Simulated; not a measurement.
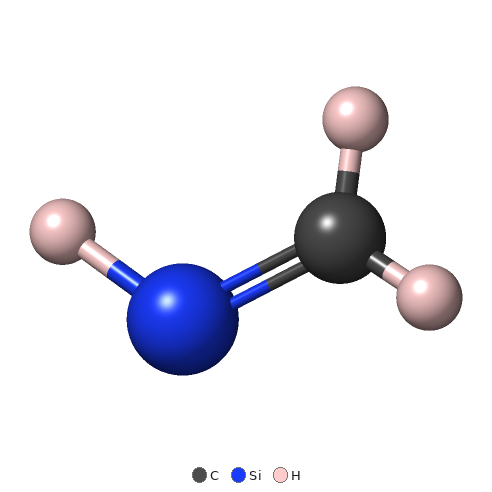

The species is neutral and a spin doublet. Computed geometry: PBE0-D4/def2-TZVP optimisation. No frequency run is at hand to confirm it as a minimum. Level of theory: UKS PBE0-D4/def2-TZVPP.

Give the HOMO energy (Kohn–Sham orbital) at this level.

Answer. −6.65 eV.

What is the ⟨S²⟩ of the determinant?

Answer. 0.779.

The PBE0-D4/def2-TZVPP run behind this (5 atoms in its input) took 1.9 s of wall time on 2 threads of Arm Neoverse V2. The host was shared, and the program was a development build.
